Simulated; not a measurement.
**H$_{6}$N$_{2}$OSi: density, localisation and related maps**

```xyz
10

Si   -0.0534    0.0293   -0.0868
O     0.1095   -0.2399    1.6347
H    -0.6712   -0.5582    2.1380
N     1.6337    0.0486   -0.5476
H     2.3474   -0.3637    0.0442
H     1.9600    0.4830   -1.4033
N    -0.7815    1.5158   -0.6806
H    -1.7325    1.5482   -1.0374
H    -0.3395    2.4236   -0.5605
H    -0.9925   -1.0386   -0.6326
```

Computed with an electronic-structure code, RKS PBE/6-31G.

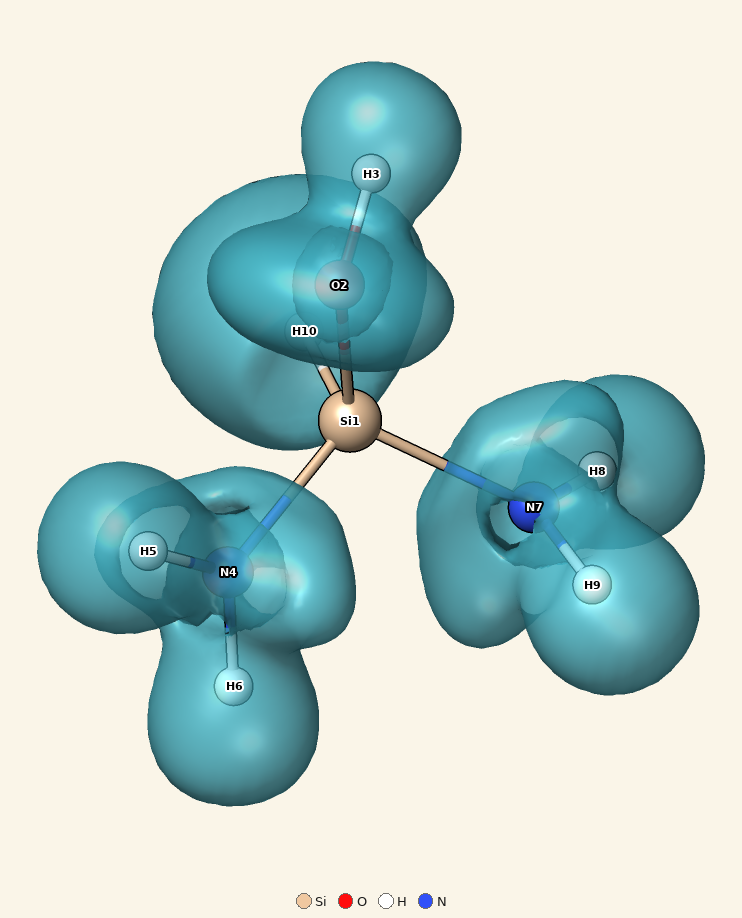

Figure 1. Isosurface of the electron localisation function at 0.75 (cyan), seen at a tilt. Only the valence region is drawn (cores and ρ < 0.01 e/Å³ removed).

**Identify the bonds, lone pairs and shells in this picture.**

The ELF exceeds this value in one region around a hydrogen nucleus, two joined regions spread over several atoms (H, N), in which their bonds and any lone pairs are merged and one joined region spread over several atoms (H, O), in which their bonds and any lone pairs are merged. Profiles from the grid: Si–N (1.75 Å): the ELF peaks at about 0.90 between the atoms, as expected for a shared but strongly polarised pair. Si–O (1.75 Å): the ELF peaks at about 0.85 between the atoms, as expected for a shared but strongly polarised pair.

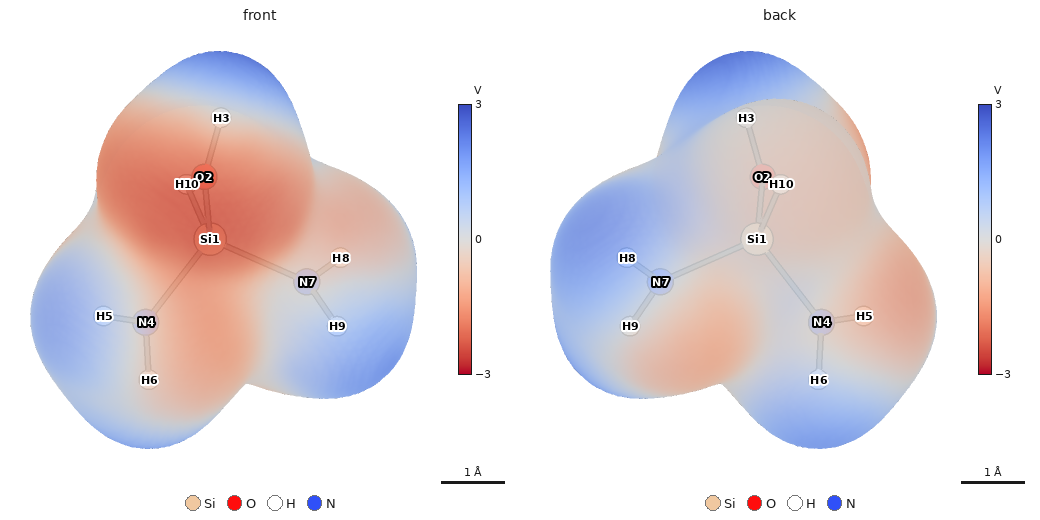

Figure 2. The electrostatic potential painted on the density surface at 0.002 e/bohr³, seen from the front and from behind; red is negative and blue positive.

**Describe the electrostatic potential map.**

The most negative region (about −2.3 V, or −53 kcal/mol for a unit charge) lies over O2, the most positive (about +2.2 V, or +51 kcal/mol for a unit charge) over H3. O2 is a likely acceptor of a hydrogen bond.

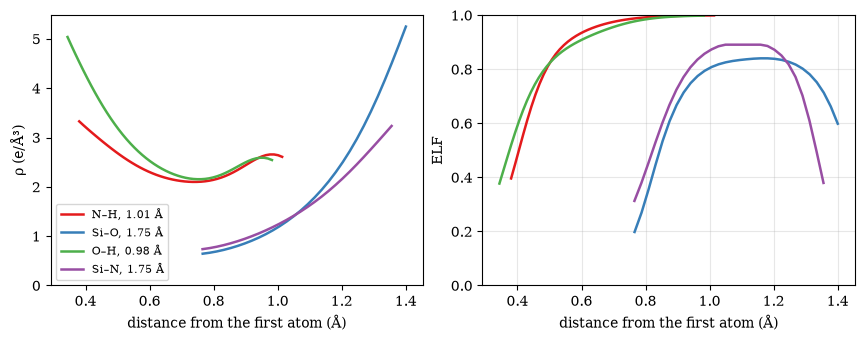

Figure 3. Total electron density and electron localisation function along straight lines between neighbouring atoms. The curves leave out the atomic cores.

**Compare the contacts.**

N–H (1.01 Å): the density is about 2.7 e/Å³ at the midpoint; the ELF climbs to about 1 towards the hydrogen, as it does in any bond to H; a covalent bond by its length.
Si–O (1.75 Å): ρ is about 0.8 e/Å³ halfway; the ELF peaks at about 0.85 between the atoms, as expected for a shared but strongly polarised pair.
O–H (0.98 Å): ρ at the midpoint is about 3.3 e/Å³; the ELF climbs to about 1 towards the hydrogen; a covalent bond by its length.
Si–N (1.75 Å): ρ is about 0.9 e/Å³ halfway; the ELF peaks at about 0.90 between the atoms; a polar covalent bond.

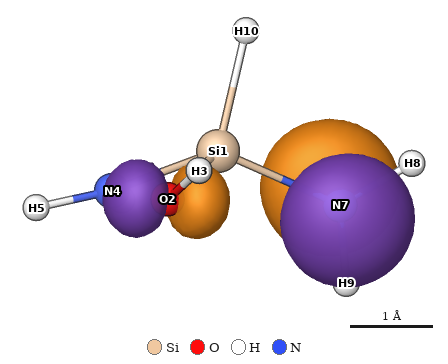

Figure 4. The HOMO−1 at ±0.2 Å⁻³ᐟ² (orange and purple are the two phases), seen from one side.

**What is the character of this orbital?**

By Hirshfeld shares it lies mainly on N7 (about 65 %) and O2 (about 10 %); largely a lone pair of N7. Its energy is −5.56 eV.

The PBE/6-31G relaxation behind this (10 atoms in its input) took 31 s of wall time on one thread of Arm Neoverse V2, with a peak memory of 0.13 GiB. Command: `dft run input.yaml --threads 1 --pin off --max-ram 2048MiB --backend cpu --events-out ev --progress --plain --runs-dir out`. The host was shared with other jobs. The program was a development build.
